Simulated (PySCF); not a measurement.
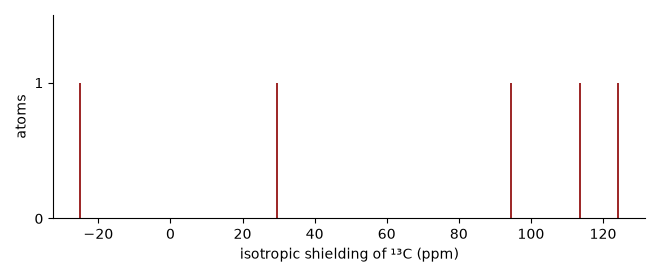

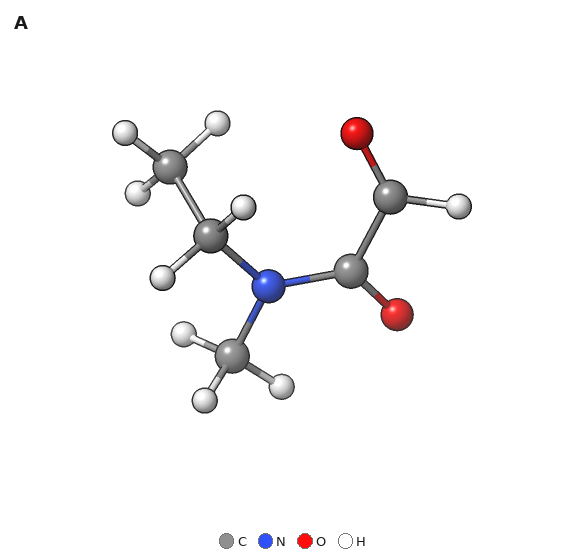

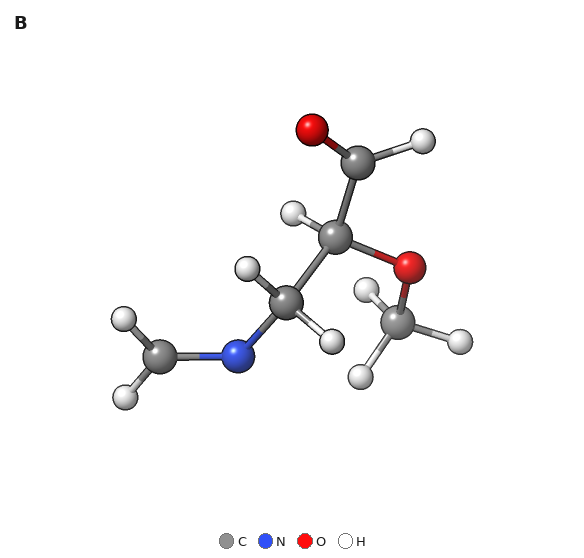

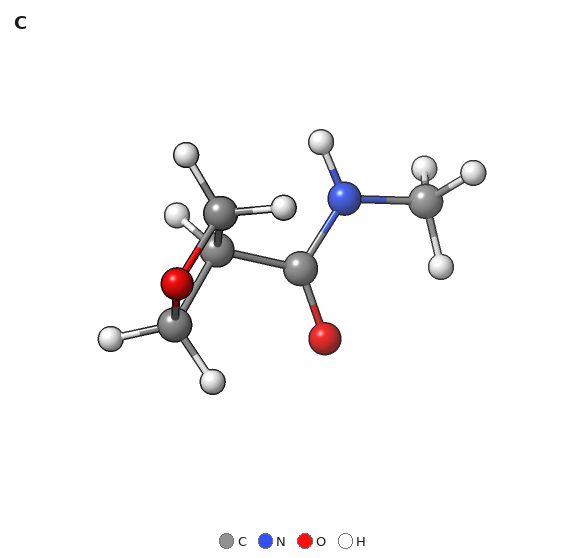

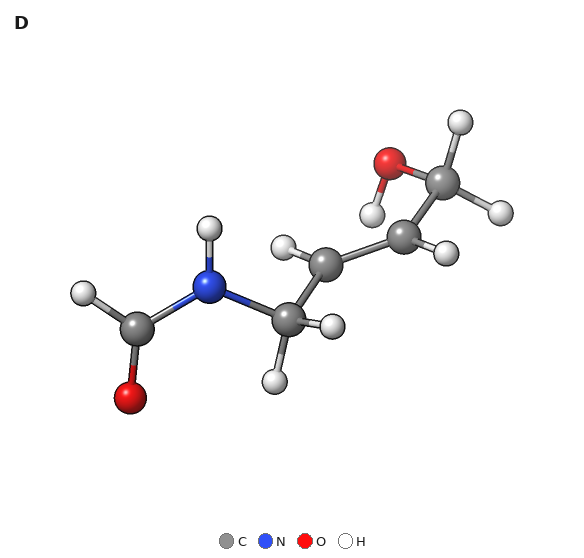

The sticks are computed shieldings of one of the molecules, for one fixed geometry (GFN2-xTB) with near-equal lines merged to their mean. Low shielding means a high chemical shift. Method: GIAO PBE0/pcSseg-1 NMR shielding, non-relativistic, gas phase (PySCF 2.14.0).

**Which molecule gives this pattern?**

B, `C=NC[C@@H](C=O)OC`. Its 5 C atoms give lines at −25.1, 29.6, 94.5, 113.6, 124.3 ppm.

Run times: 4 timed runs behind this (PBE0/pcSseg-1 NMR shielding; inputs of 17 atoms) needed 24 to 26 s of wall time each, on one thread of Arm Neoverse V1 or Arm Neoverse V2. The hosts were shared with other jobs, which can slow a run.
